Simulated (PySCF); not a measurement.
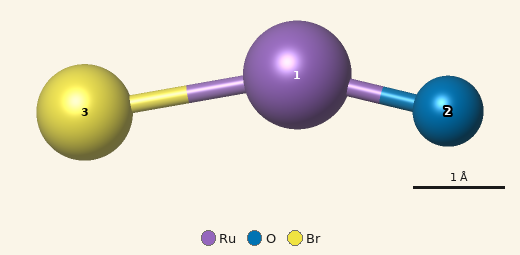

The input geometry (ball-and-stick view, seen on its broad side; atoms are numbered from 1 in the order of the input). Sticks mark near contacts.

# Single-point calculation, with input and output: RuBrO (charge −1)

System: RuBrO, charge −1, multiplicity 5.
Method: UHF/def2-svp, gradient (PySCF 2.14.0).

Figures and captions count atoms from 1; the log counts them from 0 in places.

**The input**
```python
from pyscf import gto, scf

mol = gto.M(
    atom='Ru -0.0047 0.1519 -0.817; O 0.0109 -0.3485 -2.4684; Br 0.0039 -0.126 1.5555',
    basis='def2-svp',
    ecp={'Ru': 'def2-svp'},
    charge=-1,
    spin=4,
    symmetry=True,
    verbose=4,
)
mf = scf.UHF(mol)
mf.level_shift = 0.3
mf.kernel()
mf.nuc_grad_method().kernel()
mf.dip_moment()
print('orbital energies (hartree):', [e[max(0, n-3):n+3].round(4) for e, n in zip(mf.mo_energy, mol.nelec)])
```

Hardware: 1 CPU thread, shared host.

Launched with:
```bash
python input.py
```

**Log**
```
PySCF version 2.14.0

[INPUT] verbose = 4
[INPUT] num. atoms = 3
[INPUT] num. electrons = 60
[INPUT] charge = -1
[INPUT] spin (= nelec alpha-beta = 2S) = 4
[INPUT] symmetry True subgroup None
[INPUT] Mole.unit = angstrom
[INPUT] Symbol           X                Y                Z      unit          X                Y                Z       unit  Magmom
[INPUT]  1 Ru    -0.004700000000   0.151900000000  -0.817000000000 AA   -0.008881712785   0.287049398321  -1.543906243770 Bohr   0.0
[INPUT]  2 O      0.010900000000  -0.348500000000  -2.468400000000 AA    0.020598014758  -0.658569554411  -4.664599965876 Bohr   0.0
[INPUT]  3 Br     0.003900000000  -0.126000000000   1.555500000000 AA    0.007369931886  -0.238105491695   2.939468986761 Bohr   0.0

nuclear repulsion = 200.075474260079
point group symmetry = Cs
symmetry origin: [ 0.00036708 -0.01117328 -0.02720988]
symmetry axis x: [-0.031079    0.99894045  0.03394234]
symmetry axis y: [ 0.00103619 -0.03392652  0.99942379]
symmetry axis z: [9.99516394e-01 3.10962615e-02 1.93087759e-05]
num. orbitals of irrep A' = 53
num. orbitals of irrep A" = 24
number of shells = 29
number of NR pGTOs = 155
number of NR cGTOs = 77
basis = def2-svp
ecp = {'Ru': 'def2-svp'}

******** <class 'pyscf.scf.uhf_symm.SymAdaptedUHF'> ********
method = SymAdaptedUHF
initial guess = minao
damping factor = 0
level_shift factor = 0.3
DIIS = <class 'pyscf.scf.diis.CDIIS'>
diis_start_cycle = 1
diis_space = 8
diis_damp = 0
SCF conv_tol = 1e-09
SCF conv_tol_grad = None
SCF max_cycles = 50
direct_scf = True
direct_scf_tol = 1e-13
number electrons alpha = 32  beta = 28
Freeze 0 electrons in irreps []
    60 free electrons in irreps A' A"
Set gradient conv threshold to 3.16228e-05
init E= -2729.90406215778
alpha HOMO (A') = -0.321148372261696  LUMO (A') = 0.148306171884148
beta  HOMO (A') = -0.560236865341194  LUMO (A") = -0.559866096583104

WARN: HOMO -0.321148372261696 >= LUMO -0.559866096583104

WARN: alpha-A' HOMO -0.321148372261696 > system LUMO -0.559866096583104

WARN: alpha-A" HOMO -0.413781991193405 > system LUMO -0.559866096583104

WARN: beta-A' HOMO -0.560236865341194 > system LUMO -0.559866096583104

WARN: beta-A' LUMO -0.395767678617126 < system HOMO -0.321148372261696

WARN: beta-A" LUMO -0.559866096583104 < system HOMO -0.321148372261696

cycle= 1 E= -2740.46600968401  delta_E= -10.6  |g|= 0.908  |ddm|= 2.12
alpha HOMO (A') = 0.21541886013265  LUMO (A') = 0.576890139285764
beta  HOMO (A') = 0.240013824582064  LUMO (A') = 0.547195199084271
  HOMO = 0.240013824582  LUMO = 0.547195199084  gap/eV = 8.35883
cycle= 2 E= -2740.84358471339  delta_E= -0.378  |g|= 0.561  |ddm|=  1.2
alpha HOMO (A') = -0.0784998946436779  LUMO (A') = 0.543113584286978
beta  HOMO (A") = -0.0792315710326204  LUMO (A') = 0.513459284821565
  HOMO = -0.0784998946437  LUMO = 0.513459284822  gap/eV = 16.10803
cycle= 3 E= -2740.98948424119  delta_E= -0.146  |g|= 0.199  |ddm|= 0.525
alpha HOMO (A') = -0.122414875530147  LUMO (A') = 0.534853488737946
beta  HOMO (A') = -0.135862939927499  LUMO (A') = 0.503948006760211
  HOMO = -0.12241487553  LUMO = 0.50394800676  gap/eV = 17.04420
cycle= 4 E= -2741.03295403507  delta_E= -0.0435  |g|= 0.112  |ddm|= 0.312
alpha HOMO (A') = -0.133383504163298  LUMO (A') = 0.532754580449534
beta  HOMO (A") = -0.146326202927231  LUMO (A') = 0.499243786154324
  HOMO = -0.133383504163  LUMO = 0.499243786154  gap/eV = 17.21467
cycle= 5 E= -2741.05044365889  delta_E= -0.0175  |g|= 0.0548  |ddm|= 0.203
alpha HOMO (A') = -0.131793450446003  LUMO (A') = 0.535873358790989
beta  HOMO (A") = -0.151813632513544  LUMO (A') = 0.501509086640695
  HOMO = -0.131793450446  LUMO = 0.501509086641  gap/eV = 17.23304
cycle= 6 E= -2741.05747373192  delta_E= -0.00703  |g|= 0.0282  |ddm|= 0.137
alpha HOMO (A') = -0.130746483861515  LUMO (A') = 0.536274933509647
beta  HOMO (A") = -0.152651720890026  LUMO (A') = 0.501236899188847
  HOMO = -0.130746483862  LUMO = 0.501236899189  gap/eV = 17.19714
cycle= 7 E= -2741.05952992024  delta_E= -0.00206  |g|= 0.0165  |ddm|= 0.0691
alpha HOMO (A') = -0.130374345086325  LUMO (A') = 0.536589018878102
beta  HOMO (A") = -0.155940818650337  LUMO (A') = 0.501229690239043
  HOMO = -0.130374345086  LUMO = 0.501229690239  gap/eV = 17.18682
cycle= 8 E= -2741.06039551874  delta_E= -0.000866  |g|= 0.00969  |ddm|= 0.0473
alpha HOMO (A') = -0.130598791260431  LUMO (A') = 0.536459929962628
beta  HOMO (A") = -0.159359902844047  LUMO (A') = 0.501007771366254
  HOMO = -0.13059879126  LUMO = 0.501007771366  gap/eV = 17.18689
cycle= 9 E= -2741.06076077505  delta_E= -0.000365  |g|= 0.00627  |ddm|= 0.0332
alpha HOMO (A') = -0.130073201320925  LUMO (A') = 0.536547268053867
beta  HOMO (A") = -0.161238776859383  LUMO (A') = 0.50108384991011
  HOMO = -0.130073201321  LUMO = 0.50108384991  gap/eV = 17.17466
cycle= 10 E= -2741.06092177213  delta_E= -0.000161  |g|= 0.00438  |ddm|= 0.0216
alpha HOMO (A') = -0.129803650088099  LUMO (A') = 0.536608704712722
beta  HOMO (A") = -0.163044550269245  LUMO (A') = 0.501151891669458
  HOMO = -0.129803650088  LUMO = 0.501151891669  gap/eV = 17.16917
cycle= 11 E= -2741.06101153291  delta_E= -8.98e-05  |g|= 0.00327  |ddm|= 0.0166
alpha HOMO (A') = -0.129985173826182  LUMO (A') = 0.53651379739567
beta  HOMO (A') = -0.164638717114768  LUMO (A') = 0.501049317820986
  HOMO = -0.129985173826  LUMO = 0.501049317821  gap/eV = 17.17132
cycle= 12 E= -2741.06106993445  delta_E= -5.84e-05  |g|= 0.00252  |ddm|= 0.0142
alpha HOMO (A') = -0.129861122890681  LUMO (A') = 0.536532782780224
beta  HOMO (A') = -0.164916499915245  LUMO (A') = 0.501053656016239
  HOMO = -0.129861122891  LUMO = 0.501053656016  gap/eV = 17.16807
cycle= 13 E= -2741.0611101034  delta_E= -4.02e-05  |g|= 0.00196  |ddm|= 0.0127
alpha HOMO (A') = -0.130006437051965  LUMO (A') = 0.53651190400142
beta  HOMO (A') = -0.165067676833871  LUMO (A') = 0.501036634902498
  HOMO = -0.130006437052  LUMO = 0.501036634902  gap/eV = 17.17156
cycle= 14 E= -2741.06112838326  delta_E= -1.83e-05  |g|= 0.00148  |ddm|= 0.00741
alpha HOMO (A') = -0.130145348445109  LUMO (A') = 0.536474708749122
beta  HOMO (A') = -0.165170821096766  LUMO (A') = 0.501009872317262
  HOMO = -0.130145348445  LUMO = 0.501009872317  gap/eV = 17.17461
cycle= 15 E= -2741.06114512031  delta_E= -1.67e-05  |g|= 0.00127  |ddm|= 0.0091
alpha HOMO (A') = -0.13014998942375  LUMO (A') = 0.536458811248358
beta  HOMO (A') = -0.165092239054652  LUMO (A') = 0.501032283582241
  HOMO = -0.130149989424  LUMO = 0.501032283582  gap/eV = 17.17534
cycle= 16 E= -2741.06115291894  delta_E= -7.8e-06  |g|= 0.000934  |ddm|= 0.00574
alpha HOMO (A') = -0.130199990414112  LUMO (A') = 0.536434394858987
beta  HOMO (A') = -0.165061193217196  LUMO (A') = 0.501047506914468
  HOMO = -0.130199990414  LUMO = 0.501047506914  gap/eV = 17.17712
cycle= 17 E= -2741.06115724737  delta_E= -4.33e-06  |g|= 0.000693  |ddm|= 0.00408
alpha HOMO (A') = -0.130230764588364  LUMO (A') = 0.536382349462494
beta  HOMO (A') = -0.164939320403793  LUMO (A') = 0.501051917710107
  HOMO = -0.130230764588  LUMO = 0.50105191771  gap/eV = 17.17808
cycle= 18 E= -2741.06116074497  delta_E= -3.5e-06  |g|= 0.000539  |ddm|= 0.00425
alpha HOMO (A') = -0.130211338638446  LUMO (A') = 0.536370168368999
beta  HOMO (A') = -0.164840543803999  LUMO (A') = 0.501066175588718
  HOMO = -0.130211338638  LUMO = 0.501066175589  gap/eV = 17.17794
cycle= 19 E= -2741.06116255744  delta_E= -1.81e-06  |g|= 0.000429  |ddm|= 0.00288
alpha HOMO (A') = -0.130199308300822  LUMO (A') = 0.536341767503319
beta  HOMO (A') = -0.164713752111627  LUMO (A') = 0.501078780421388
  HOMO = -0.130199308301  LUMO = 0.501078780421  gap/eV = 17.17795
cycle= 20 E= -2741.06116405908  delta_E= -1.5e-06  |g|= 0.000354  |ddm|= 0.00314
alpha HOMO (A') = -0.130206143421462  LUMO (A') = 0.536322839529729
beta  HOMO (A') = -0.164673575603096  LUMO (A') = 0.501076155601574
  HOMO = -0.130206143421  LUMO = 0.501076155602  gap/eV = 17.17807
cycle= 21 E= -2741.06116483768  delta_E= -7.79e-07  |g|= 0.00027  |ddm|= 0.00217
alpha HOMO (A') = -0.130182206661071  LUMO (A') = 0.536321610706331
beta  HOMO (A') = -0.164622725849932  LUMO (A') = 0.501087710764025
  HOMO = -0.130182206661  LUMO = 0.501087710764  gap/eV = 17.17773
cycle= 22 E= -2741.06116525986  delta_E= -4.22e-07  |g|= 0.000208  |ddm|= 0.00159
alpha HOMO (A') = -0.130187461982743  LUMO (A') = 0.536304358414977
beta  HOMO (A') = -0.16460662093818  LUMO (A') = 0.501089152774441
  HOMO = -0.130187461983  LUMO = 0.501089152774  gap/eV = 17.17791
cycle= 23 E= -2741.06116556312  delta_E= -3.03e-07  |g|= 0.000164  |ddm|= 0.00158
alpha HOMO (A') = -0.130191904839867  LUMO (A') = 0.536301042698813
beta  HOMO (A') = -0.164623336071948  LUMO (A') = 0.501089516833545
  HOMO = -0.13019190484  LUMO = 0.501089516834  gap/eV = 17.17804
cycle= 24 E= -2741.06116568677  delta_E= -1.24e-07  |g|= 0.000122  |ddm|= 0.00085
alpha HOMO (A') = -0.130188939200957  LUMO (A') = 0.536292986675583
beta  HOMO (A') = -0.164622262586729  LUMO (A') = 0.501095788224482
  HOMO = -0.130188939201  LUMO = 0.501095788224  gap/eV = 17.17813
cycle= 25 E= -2741.06116577385  delta_E= -8.71e-08  |g|= 0.000103  |ddm|= 0.000926
alpha HOMO (A') = -0.130192546136837  LUMO (A') = 0.536287883735651
beta  HOMO (A') = -0.164636240407056  LUMO (A') = 0.501094866159193
  HOMO = -0.130192546137  LUMO = 0.501094866159  gap/eV = 17.17821
cycle= 26 E= -2741.06116581586  delta_E= -4.2e-08  |g|= 7.95e-05  |ddm|= 0.000647
alpha HOMO (A') = -0.130193668448919  LUMO (A') = 0.536285873922437
beta  HOMO (A') = -0.16464506885737  LUMO (A') = 0.501095728167662
  HOMO = -0.130193668449  LUMO = 0.501095728168  gap/eV = 17.17826
cycle= 27 E= -2741.06116583435  delta_E= -1.85e-08  |g|= 6.22e-05  |ddm|= 0.000399
alpha HOMO (A') = -0.130195650491022  LUMO (A') = 0.536282451226251
beta  HOMO (A') = -0.164674806532548  LUMO (A') = 0.501094420454855
  HOMO = -0.130195650491  LUMO = 0.501094420455  gap/eV = 17.17828
cycle= 28 E= -2741.06116585384  delta_E= -1.95e-08  |g|= 4.59e-05  |ddm|= 0.000376
alpha HOMO (A') = -0.130196444037768  LUMO (A') = 0.53628427997073
beta  HOMO (A') = -0.164681781742174  LUMO (A') = 0.501094482600003
  HOMO = -0.130196444038  LUMO = 0.5010944826  gap/eV = 17.17830
cycle= 29 E= -2741.0611658601  delta_E= -6.26e-09  |g|= 3.12e-05  |ddm|= 0.00014
alpha HOMO (A') = -0.130199147930602  LUMO (A') = 0.536282707969542
beta  HOMO (A') = -0.164688079786247  LUMO (A') = 0.501094450851909
  HOMO = -0.130199147931  LUMO = 0.501094450852  gap/eV = 17.17837
cycle= 30 E= -2741.06116586453  delta_E= -4.43e-09  |g|= 2.03e-05  |ddm|= 0.000117
alpha HOMO (A') = -0.130198081355315  LUMO (A') = 0.53628283420625
beta  HOMO (A') = -0.164690189780559  LUMO (A') = 0.501095589343784
  HOMO = -0.130198081355  LUMO = 0.501095589344  gap/eV = 17.17838
cycle= 31 E= -2741.0611658669  delta_E= -2.37e-09  |g|= 1.41e-05  |ddm|= 9.05e-05
alpha HOMO (A') = -0.130199062934946  LUMO (A') = 0.536282130760329
beta  HOMO (A') = -0.164692902183398  LUMO (A') = 0.501095554006014
  HOMO = -0.130199062935  LUMO = 0.501095554006  gap/eV = 17.17840
cycle= 32 E= -2741.06116586817  delta_E= -1.27e-09  |g|= 1.02e-05  |ddm|= 7.31e-05
alpha HOMO (A') = -0.13019932705164  LUMO (A') = 0.536282451516446
beta  HOMO (A') = -0.164695697797123  LUMO (A') = 0.501095852561853
  HOMO = -0.130199327052  LUMO = 0.501095852562  gap/eV = 17.17842
cycle= 33 E= -2741.06116586885  delta_E= -6.74e-10  |g|= 7.4e-06  |ddm|= 5.4e-05
```

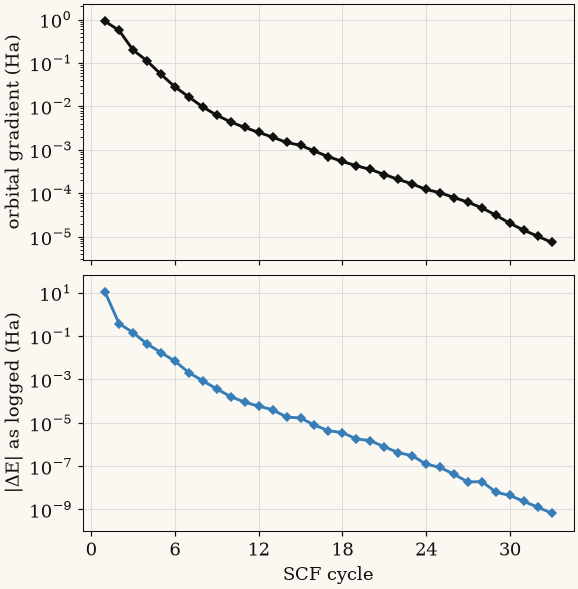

Convergence of the self-consistent field: orbital gradient and size of the energy change against the SCF cycle. The residual falls at every step.

```
alpha HOMO (A') = -0.130198891210355  LUMO (A') = 0.236282545269674
beta  HOMO (A') = -0.164694405618195  LUMO (A') = 0.201095765849708
  HOMO = -0.13019889121  LUMO = 0.20109576585  gap/eV = 9.01499
Extra cycle  E= -2741.06116586898  delta_E= -1.36e-10  |g|= 5.33e-06  |ddm|= 1.59e-05
converged SCF energy = -2741.06116586898  <S^2> = 6.0452246  2S+1 = 5.0180572

******** <class 'pyscf.grad.uhf.Gradients'> for <class 'pyscf.scf.uhf_symm.SymAdaptedUHF'> ********
unit = Eh/Bohr
--------------- SymAdaptedUHF gradients ---------------
         x                y                z
0 Ru     0.0001634209    -0.0052660722     0.0214063455
1 O    -0.0001123585     0.0035894563     0.0355015504
2 Br    -0.0000510624     0.0016766159    -0.0569078959
----------------------------------------------

WARN: System has nonzero charge -1; the dipole moment is origin-dependent.
Location of origin: [0. 0. 0.]

Dipole moment(X, Y, Z, Debye): -0.04302,  1.37876,  3.80260
orbital energies (hartree): [array([-0.1654, -0.1601, -0.1302,  0.2363,  0.2404,  0.2691]), array([-0.1794, -0.1703, -0.1647,  0.2011,  0.2549,  0.2635])]
```

**Summary**

| quantity | value |
| --- | --- |
| outcome | converged |
| SCF energy | −2741.061166 hartree |
| ⟨S²⟩ | 6.045 |
| wall time | 11 s |
